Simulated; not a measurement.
A series of calculations on C₃H₄S

## 1. Relaxation

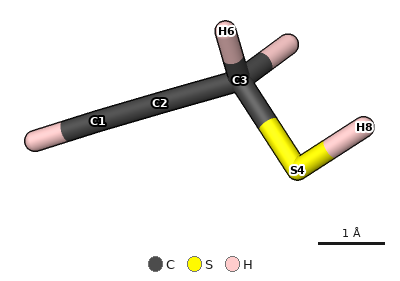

Starting structure of C$_{3}$H$_{4}$S (coarse preliminary run). The picture is a stick view, seen at a tilt.

Method: RKS PBE-D4/def2-SVP.

The input:
```yaml
crystal:
  periodic: [false, false, false]
  atoms:
    - {symbol: C, position_ang: [-0.821500, 1.546100, -1.092800]}
    - {symbol: C, position_ang: [-0.286400, 0.771700, -0.448500]}
    - {symbol: C, position_ang: [0.405100, -0.216000, 0.341300]}
    - {symbol: S, position_ang: [-0.333500, -1.810100, 0.357500]}
    - {symbol: H, position_ang: [-1.395100, 2.302200, -1.707000]}
    - {symbol: H, position_ang: [0.531400, 0.142200, 1.388500]}
    - {symbol: H, position_ang: [1.475700, -0.360400, -0.034000]}
    - {symbol: H, position_ang: [0.516500, -2.432900, 1.139000]}
basis:
  gaussian: {orbitals: def2-SVP}
hamiltonian: {xc: pbe, dispersion: d4}
relax: {f_tol: 0.03, max_steps: 250}
```

What does the optimiser find from here?

Answer. The optimiser took 6 steps. S4 moves most after the best rigid fit: 0.077 Å. Largest moves by element: S 0.077 Å, C 0.075 Å, H 0.043 Å. Some distances before and after: C3–S4 1.757 → 1.857 Å, C1–C2 1.141 → 1.222 Å, S4–H8 1.312 → 1.363 Å, C1–H5 1.130 → 1.081 Å. Among the angles between lasting bonds that change: C2–C3–S4 115.2° → 110.2°, C3–S4–H8 99.4° → 95.1°, H6–C3–H7 104.1° → 108.0°.

Final geometry:

```xyz
8

C    -0.8704    1.5720   -1.1199
C    -0.2485    0.7695   -0.4394
C     0.4751   -0.2012    0.3646
S    -0.4008   -1.8381    0.3340
H    -1.4164    2.2860   -1.7205
H     0.5508    0.1544    1.4137
H     1.5052   -0.3292   -0.0296
H     0.4973   -2.4706    1.1411
```

The end point in the same view:

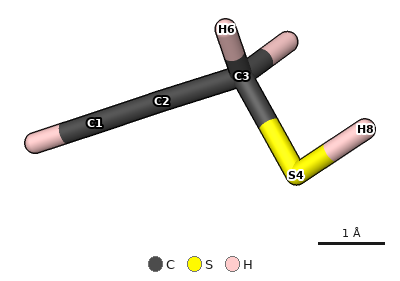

## 2. Relaxation

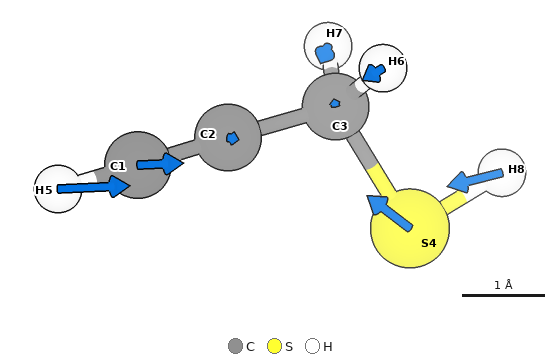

A relaxation of C3H4S. The starting structure is drawn; blue arrows show the displacements, magnified 20 times. The two geometries are superimposed by the best rigid fit.

Style: ball-and-stick. Shown at a tilt.

Level of theory: RKS PBE0-D4/def2-TZVP.

Input file:
```yaml
crystal:
  periodic: [false, false, false]
  atoms:
    - {symbol: C, position_ang: [-0.870183, 1.572107, -1.119893]}
    - {symbol: C, position_ang: [-0.248415, 0.769550, -0.439379]}
    - {symbol: C, position_ang: [0.475036, -0.201305, 0.364558]}
    - {symbol: S, position_ang: [-0.401108, -1.837989, 0.334028]}
    - {symbol: H, position_ang: [-1.416030, 2.286262, -1.720464]}
    - {symbol: H, position_ang: [0.550867, 0.154325, 1.413695]}
    - {symbol: H, position_ang: [1.505127, -0.329483, -0.029646]}
    - {symbol: H, position_ang: [0.496907, -2.470666, 1.141102]}
basis:
  gaussian: {orbitals: def2-TZVP}
hamiltonian: {xc: pbe0, dispersion: d4}
relax: {f_tol: 0.005, max_steps: 200}
```

Q: What did the optimiser do to the structure, and how much energy did it gain?

A: The energy falls by 1.38 kcal/mol in 5 accepted moves (6 points after the start). The largest force component goes from 1.2 to 0.0035 eV/Å. The line search rejected the trial step at point 4 of the run, counted from 0. The largest move after the best rigid fit is that of H5, 0.048 Å. By element the largest moves are H 0.048 Å, S 0.037 Å, C 0.031 Å. Near-neighbour distances that change, for instance: C3–S4 1.857 → 1.827 Å, C1–C2 1.222 → 1.199 Å, S4–H8 1.363 → 1.343 Å, C3–H6 1.110 → 1.092 Å.

## 3. Scan

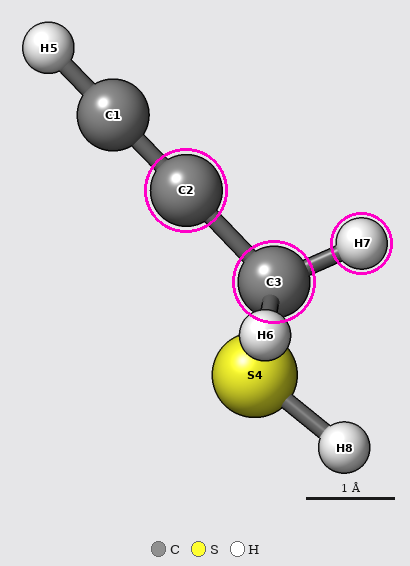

C3H4S: the H7–C3–C2 angle is varied, with the rest of the molecule carried along rigidly. The picture shows the minimum geometry. The ringed atoms are those of the scanned coordinate. Style: ball-and-stick. Shown onto the plane of the angle.

Single-point energies from the program with CCSD(T), r2SCAN-D4, PBE-D4, PBE0-D4, wB97M-V, B3LYP-D4 in the def2-TZVPP basis, on geometries moved rigidly from the minimum at PBE0-D4/def2-TZVP. Coupled cluster with a frozen core. Energies are counted from the PBE0-D4/def2-TZVP minimum geometry at the same level.

The input:
```yaml
crystal:
  periodic: [false, false, false]
  atoms:
    - {symbol: C, position_ang: [-0.859924, 1.547080, -1.104745]}
    - {symbol: C, position_ang: [-0.247185, 0.762286, -0.436202]}
    - {symbol: C, position_ang: [0.478669, -0.197418, 0.365719]}
    - {symbol: S, position_ang: [-0.393755, -1.802369, 0.327241]}
    - {symbol: H, position_ang: [-1.400028, 2.247325, -1.696825]}
    - {symbol: H, position_ang: [0.546199, 0.154539, 1.397054]}
    - {symbol: H, position_ang: [1.488928, -0.323715, -0.028632]}
    - {symbol: H, position_ang: [0.479297, -2.444926, 1.120391]}
basis:
  gaussian: {orbitals: def2-TZVPP}
correlation: {method: ccsd_t}
```

Q: Give the energy at each point (the angle: 85.9, 91.9, 97.9, 103.9, 109.9, 115.9, 121.9, 127.9, 133.9°).

A: Energies in kcal/mol.

| angle (°) | CCSD(T) | r2SCAN-D4 | PBE-D4 | PBE0-D4 | wB97M-V | B3LYP-D4 |
| --- | --- | --- | --- | --- | --- | --- |
| 85.9 | 12.8 | 12.4 | 11.9 | 12.3 | 12.4 | 12.7 |
| 91.9 | 7.2 | 7.0 | 6.7 | 6.9 | 6.9 | 7.2 |
| 97.9 | 3.2 | 3.1 | 3.0 | 3.1 | 3.1 | 3.2 |
| 103.9 | 0.8 | 0.8 | 0.8 | 0.8 | 0.8 | 0.8 |
| 109.9 | 0.0 | 0.0 | 0.0 | 0.0 | 0.0 | 0.0 |
| 115.9 | 0.8 | 0.7 | 0.7 | 0.7 | 0.8 | 0.7 |
| 121.9 | 3.0 | 2.9 | 2.7 | 2.9 | 3.0 | 2.9 |
| 127.9 | 6.7 | 6.5 | 6.2 | 6.6 | 6.7 | 6.6 |
| 133.9 | 11.9 | 11.6 | 10.9 | 11.6 | 11.8 | 11.6 |

With CCSD(T): of the computed points the lowest is at the angle 109.9°, 0.0 kcal/mol. The end points stand at 12.8 kcal/mol (85.9°) and 11.9 kcal/mol (133.9°). The curvature at the lowest point is about 6.1 eV/rad². At 85.9° the levels give PBE-D4 11.9 kcal/mol, PBE0-D4 12.3 kcal/mol, r2SCAN-D4 12.4 kcal/mol, wB97M-V 12.4 kcal/mol, B3LYP-D4 12.7 kcal/mol, CCSD(T) 12.8 kcal/mol. Closest to CCSD(T) there is B3LYP-D4.

As a plot:

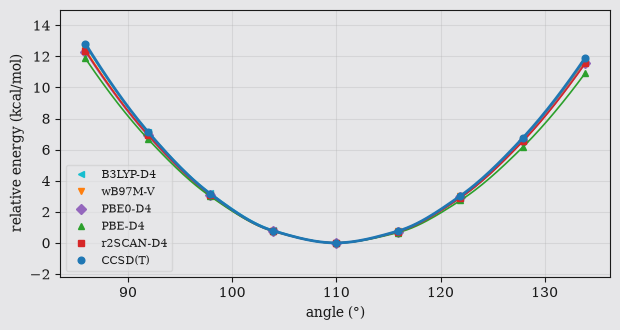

## 4. Scan

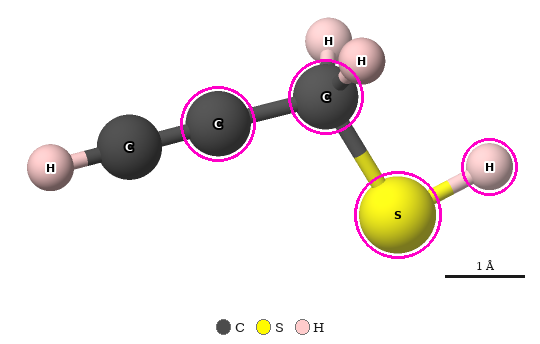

C₃H₄S: the C2–C3–S4–H8 dihedral angle is varied, with the rest of the molecule carried along rigidly. The picture shows the minimum geometry. The ringed atoms are those of the scanned coordinate. The picture is a ball-and-stick view, seen face on, with a slight tilt.

Single-point energies from the program with PBE-D4 in the def2-TZVPP basis, on geometries moved rigidly from the minimum at PBE0-D4/def2-TZVP. Energies are counted from the PBE0-D4/def2-TZVP minimum geometry at the same level.

```xyz
8

C    -0.8599    1.5471   -1.1047
C    -0.2472    0.7623   -0.4362
C     0.4787   -0.1974    0.3657
S    -0.3938   -1.8024    0.3272
H    -1.4000    2.2473   -1.6968
H     0.5462    0.1545    1.3971
H     1.4889   -0.3237   -0.0286
H     0.4793   -2.4449    1.1204
```

> Give the energy at each point (the dihedral: 22.6, 58.6, 94.6, 130.6, 166.6, 180.0, 202.6, 238.6, 274.6, 310.6, 346.6°).

| dihedral angle (°) | ΔE (meV) |
| --- | --- |
| 22.6 | 13.6 |
| 58.6 | −10.0 |
| 94.6 | 30.1 |
| 130.6 | 44.3 |
| 166.6 | 5.4 |
| 180.0 | 0.0 |
| 202.6 | 14.4 |
| 238.6 | 48.4 |
| 274.6 | 17.1 |
| 310.6 | −9.9 |
| 346.6 | 22.5 |

The lowest computed point lies at the dihedral 58.6° (−10.0 meV). Further local minima among the points: 180.0° (0.0 meV), 310.6° (−9.9 meV). Local maxima lie at 130.6° (44.3 meV), 238.6° (48.4 meV). The highest point, at 238.6°, lies 58.5 meV above the lowest and gives an upper estimate of the barrier to rotation, since the rotor is rigid.

As a plot:

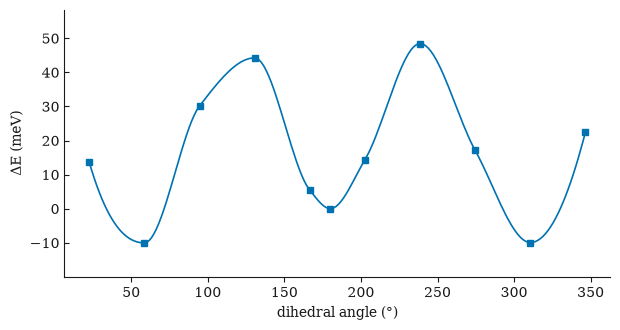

Timing: 66 timed runs behind this (inputs of 8 atoms) needed 0.65 to 12 s of wall time each (median 1.1 s), on 4 threads (processor not recorded). The program was a development build.
